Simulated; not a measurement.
AlBH$_{2}$OS

```yaml
atoms:
  - { symbol: S, position_ang: [-0.7492, -0.1036, -2.1165] }
  - { symbol: B, position_ang: [-0.0260, -0.1224, -0.4695] }
  - { symbol: O, position_ang: [1.0638, -0.7366, 0.0000] }
  - { symbol: Al, position_ang: [0.4060, 0.1409, 1.4575] }
  - { symbol: H, position_ang: [-1.7774, 0.7026, -1.7816] }
  - { symbol: H, position_ang: [1.1248, 0.0552, 2.8639] }
```

All numbers below come from RKS PBE0-D4/def2-SVP.

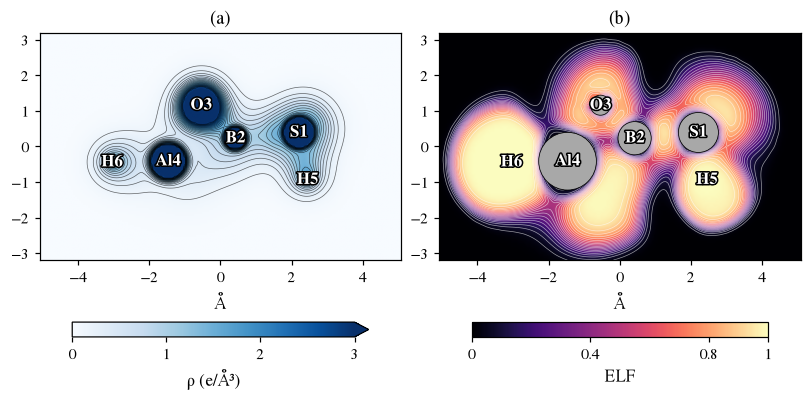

Figure 1. (a) electron density; (b) ELF on the molecular plane. Grey discs cover the atomic cores in the ELF map.

Describe what can be read from this map.

- The plane passes through S, B, O, Al and H nuclei.
- B–O (1.34 Å): ρ is about 2.3 e/Å³ halfway; the ELF peaks at about 0.85 between the atoms: a polar covalent bond.
- B–S (1.80 Å): ρ is about 1.2 e/Å³ halfway; the ELF peaks at about 0.95 between the atoms (localised, covalent bonding).
- Al–O (1.82 Å): ρ at the midpoint is about 0.66 e/Å³; the ELF peaks at about 0.85 in the valence shell of O, 0.6 Å from its nucleus, and is about 0.35 at the midpoint.
- Al–B (1.99 Å): ρ at the midpoint is about 0.51 e/Å³; the ELF peaks at about 0.60 in the valence shell of B, 0.8 Å from its nucleus, and is about 0.50 at the midpoint.
- S–H (1.35 Å): ρ is about 1.4 e/Å³ halfway; the ELF climbs to about 1 towards the hydrogen, as it does in any bond to H.
- The ELF also peaks beside Al4, S1 and O3, away from the bonds: lone-pair regions.

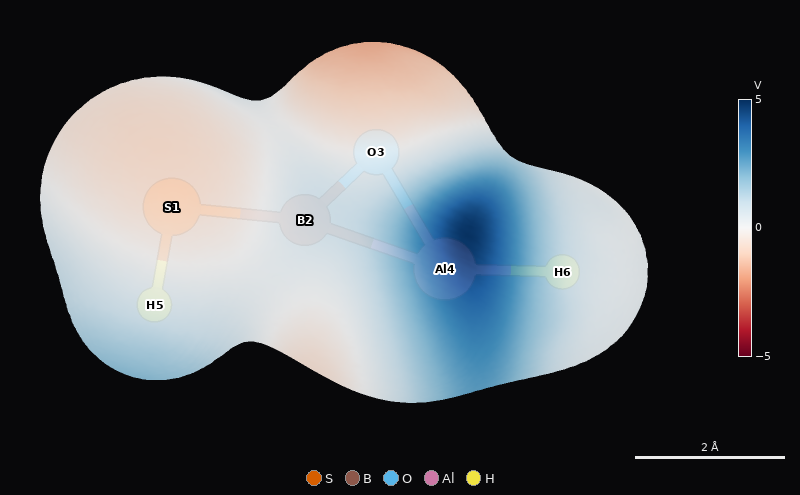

Figure 2. The molecular electrostatic potential painted on the density surface at 0.004 e/bohr³, seen across its widest extent; red is negative and blue positive.

Describe the electrostatic potential map.

The most negative region (about −1.7 V, or −39 kcal/mol for a unit charge) lies over O3, the most positive (about +4.8 V, or +111 kcal/mol for a unit charge) over Al4. O3 is a likely acceptor of a hydrogen bond.

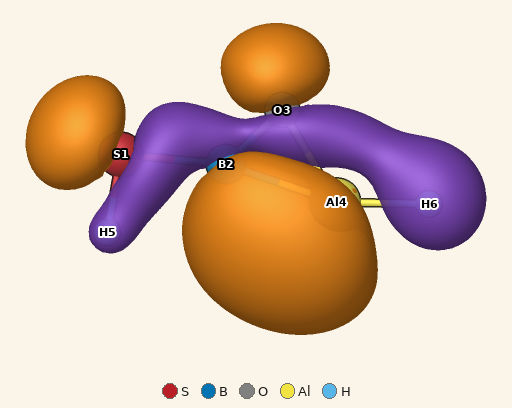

Figure 3. The HOMO at ±0.06 Å⁻³ᐟ² (orange and purple are the two phases), seen across its widest extent.

Describe this orbital and give its energy.

By Hirshfeld shares it lies mainly on Al4 (about 40 %), B2 (about 25 %), O3 (about 20 %) and S1 (about 10 %); it is symmetric in the molecular plane (an in-plane orbital: σ, lone-pair or in-plane π type). Its energy is −6.25 eV.

Run time: the PBE0-D4/def2-SVP relaxation behind this (6 atoms in its input) took 24 s of wall time on one thread of Intel Xeon 6975P-C (Granite Rapids), with a peak memory of 0.18 GiB. The command was `dft run input.yaml --threads 1 --pin off --max-ram 2048MiB --backend cpu --events-out ev --progress --plain --runs-dir out`. The host was shared, so the time is rough. The program was a development build.
